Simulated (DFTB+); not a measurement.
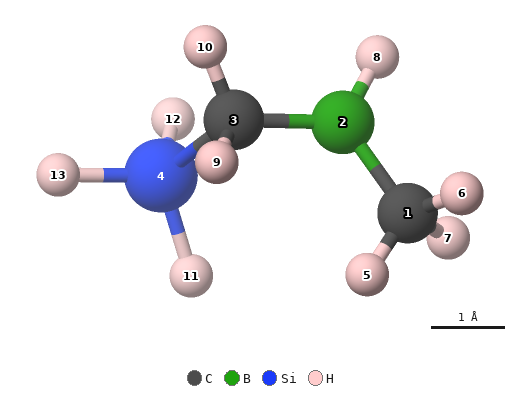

*The structure (ball-and-stick view, seen at a tilt; atoms are numbered from 1 in the order of the input).*

## Run report: C₂H₉BSi, energy and gradient calculation

C₂H₉BSi, SMILES CBC[SiH3], computed with GFN1-xTB, R-SCC, dispersion built in, COSMO solvent dichloromethane (DFTB+ 25.1).

The geometry comes from this level: GFN2-xTB.

Output:
```
|  DFTB+ development version (commit: a23bfb2)

Reading input file 'dftb_in.hsd'
Parser version: 14

--------------------------------------------------------------------------------

Processed input in HSD format written to 'dftb_pin.hsd'

Starting initialization...
--------------------------------------------------------------------------------
OpenMP threads:              1
Chosen random seed:          288919939
Current stacksize:           unlimited
Mode:                        Static calculation
Self consistent charges:     Yes
SCC-tolerance:                 0.100000E-04
Max. scc iterations:                    100
Shell resolved Hubbard:      Yes
Spin polarisation:           No
Nr. of up electrons:            12.000000
Nr. of down electrons:          12.000000
Periodic boundaries:         No
Electronic solver:           Relatively robust
Mixer:                       Broyden mixer
Mixing parameter:                  0.200000
Nr. of chrg. vec. in memory:            100
Max. SCC-cycles:                        100
tblite library version:      0.3.0
-> parametrization:          GFN1-xTB
-> repulsion:                Yes
-> dispersion:               Yes
-> halogen bonding:          Yes
-> electrostatics:           Yes
   -> isotropic:             Yes
   -> anisotropic:           No
   -> third-order:           Yes
Electronic temperature:              0.950045E-03 H      0.258520E-01 eV
Initial charges:             Set automatically (system chrg:   0.000E+00)
Included shells:             C:  s, p
                             B:  s, p
                            Si:  s, p, d
                             H:  s, s2
Solvation:                   conductor like screening model
Dielectric constant:           7.000000E+00
Free energy shift:             0.000000E+00 H      0.000000E+00 eV
Grid points:                   3.380000E+02 total            26 per atom
Solver:                      domain decomposition
SASA model:                  No
Solvated fields rescaled:    Yes
Extra options:
                             Mulliken analysis
                             Force calculation
Force type                   original

--------------------------------------------------------------------------------

***  Geometry step: 0

 iSCC Total electronic   Diff electronic      SCC error
    1   -0.12492675E+02    0.00000000E+00    0.12699480E+01
    2   -0.12499314E+02   -0.12492675E+02    0.97303816E+00
    3   -0.12496420E+02   -0.66398247E-02    0.15829401E+00
    4   -0.12502916E+02    0.28943065E-02    0.82725208E-01
    5   -0.12504139E+02   -0.64954109E-02    0.15999886E-01
    6   -0.12504168E+02   -0.12232648E-02    0.43576124E-02
    7   -0.12504174E+02   -0.29031383E-04    0.14223547E-02
    8   -0.12504174E+02   -0.60594173E-05    0.85676633E-03
    9   -0.12504174E+02   -0.44031434E-07    0.64310768E-03
   10   -0.12504174E+02   -0.25528665E-07    0.36182179E-03
   11   -0.12504174E+02   -0.46904077E-07    0.10306114E-04
   12   -0.12504174E+02   -0.16322383E-07    0.15279953E-04
   13   -0.12504174E+02    0.44821036E-10    0.29222516E-06

Total Energy:                      -12.3428439812 H         -335.8659 eV
Extrapolated to 0K:                -12.3428439812 H         -335.8659 eV
Total Mermin free energy:          -12.3428439812 H         -335.8659 eV
Force related energy:              -12.3428439812 H         -335.8659 eV

Cavity information written to dftbp.cosmo

--------------------------------------------------------------------------------
--------------------------------------------------------------------------------
SCC                                    +       0.10 ( 92.1%)       0.12 ( 92.8%)
--------------------------------------------------------------------------------
Missing                                +       0.01 (  7.9%)       0.01 (  7.2%)
Total                                  =       0.11 (100.0%)       0.12 (100.0%)
--------------------------------------------------------------------------------
```

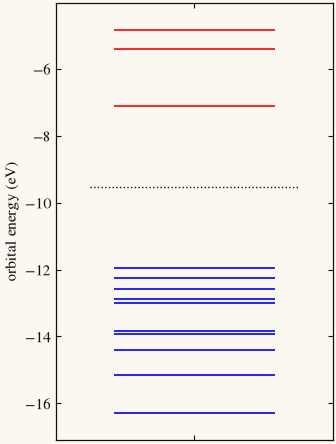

*Orbital energies near the frontier; the dotted line parts filled from empty levels, and levels within 0.02 eV of each other stand side by side.*

Highest filled −11.96 eV, lowest empty −7.11 eV, 4.85 eV apart.

The run was set up as follows.

The input (dftb_in.hsd):
```
Geometry = {
  TypeNames = {
    "C" "B" "Si" "H"
  }
  TypesAndCoordinates [Angstrom] = {
    1 -0.896740 1.402750 -0.978040
    2 -0.763710 0.639020 0.393310
    1 0.606360 0.088670 0.869290
    3 0.815960 -1.681900 0.174340
    4 0.005690 1.383490 -1.585520
    4 -1.142160 2.449670 -0.797420
    4 -1.715480 1.008710 -1.578880
    4 -1.726240 0.461100 1.043610
    4 1.457100 0.665300 0.505160
    4 0.697810 0.011830 1.952790
    4 0.763640 -1.673580 -1.290020
    4 -0.228770 -2.571130 0.688100
    4 2.126530 -2.183950 0.603280
  }
}
Hamiltonian = xTB {
  Method = "GFN1-xTB"
  Solvation = Cosmo {
    Solvent = fromName {
      "dichloromethane"
    }
    RadiiScaling = {
      C = 1.1
      B = 1.1
      Si = 1.1
      H = 1.1
    }
    AngularGrid = 26
    FreeEnergyShift [kcal/mol] = 0.0
    Solver = DomainDecomposition {
      MaxMoment = 10
      Accuracy = 1e-08
    }
  }
}
Analysis = {
  PrintForces = Yes
}
Options = {
  WriteResultsTag = Yes
}
ParserOptions = {
  ParserVersion = 14
}
```

Launch command:
```bash
dftb+ > output.log
```

Summary:

```tsv
quantity	value
outcome	converged
Mermin free energy	−12.342844 hartree
solvation energy	−0.000780 hartree
basis functions	39
largest force	0.590 eV/Å
HOMO	−11.96 eV
LUMO	−7.11 eV
dipole moment	1.39 D
hardware	1 thread of Intel Xeon (Sapphire Rapids), 32 GiB of memory available, shared host
peak memory	0.073 GiB
```

Remarks:

Settings chosen away from the usual ones: angular_grid. These settings are looser than, or depart from, a standard set-up, so the numbers are not reference values for this system.

Run time: the DFTB+ run behind this (13 atoms in its input) took 0.16 s on one thread of Intel Xeon Platinum 8488C (Sapphire Rapids). The machine was shared, so the time is rough.
